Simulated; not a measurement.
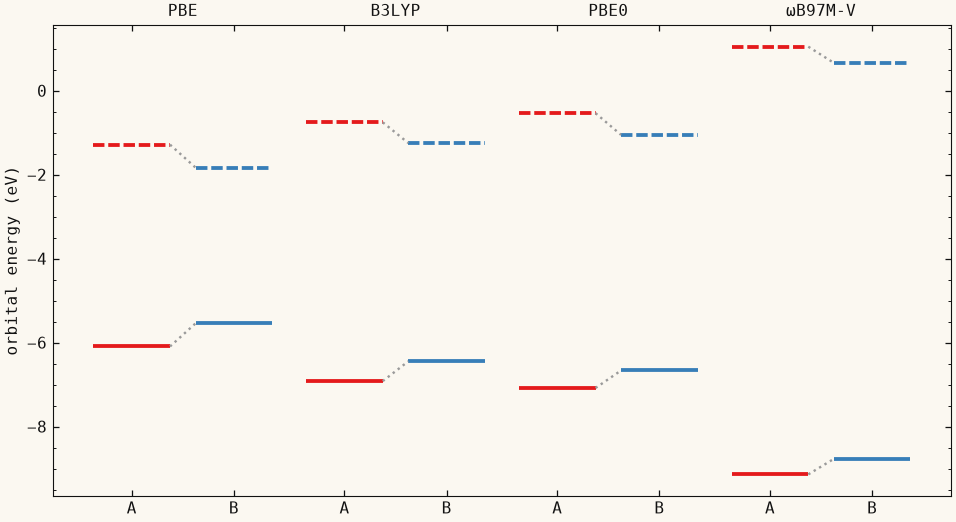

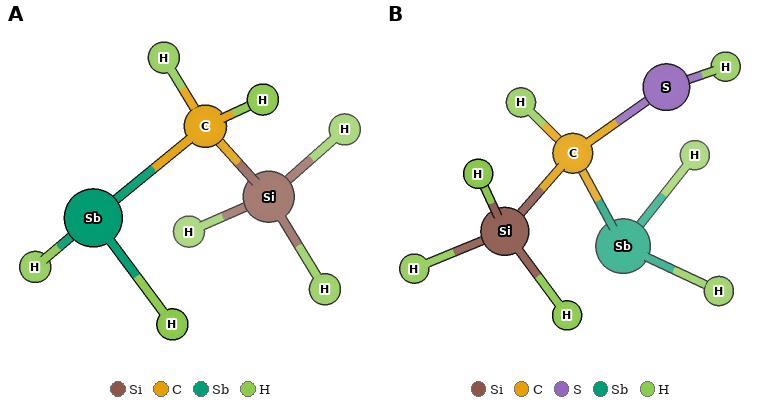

One change: A, CH₇SbSi (SMILES [SiH3][CH2][SbH2]), becomes B, CH₇SSbSi (SMILES [SiH3][C@@H](S)[SbH2]). H on C is replaced by SH. HOMO (solid) and LUMO (dashed) computed in def2-TZVPP at PBE0-D4/def2-TZVP geometries, both minima by their frequencies, gas phase. Empty levels above zero depend strongly on the basis.

### What does the change do to HOMO and LUMO?

PBE: the HOMO rises by 0.55 eV, the LUMO falls by 0.55 eV, and the separation goes from 4.81 to 3.71 eV. B3LYP: the HOMO rises by 0.47 eV, the LUMO falls by 0.49 eV, and the separation goes from 6.16 to 5.20 eV. PBE0: the HOMO rises by 0.42 eV, the LUMO falls by 0.52 eV, and the separation goes from 6.55 to 5.61 eV. ωB97M-V: the HOMO rises by 0.37 eV, the LUMO falls by 0.39 eV, and the separation goes from 10.19 to 9.43 eV.

### Do the functionals agree on the effect?

They agree on the direction for both levels; the HOMO shift lies between 0.37 and 0.55 eV and the LUMO shift between −0.55 and −0.39 eV, while the separations themselves differ by up to 5.7 eV between functionals.

Known limits of this run: core potentials past krypton; spin-orbit coupling is left out, and with Sb it can shift these values.
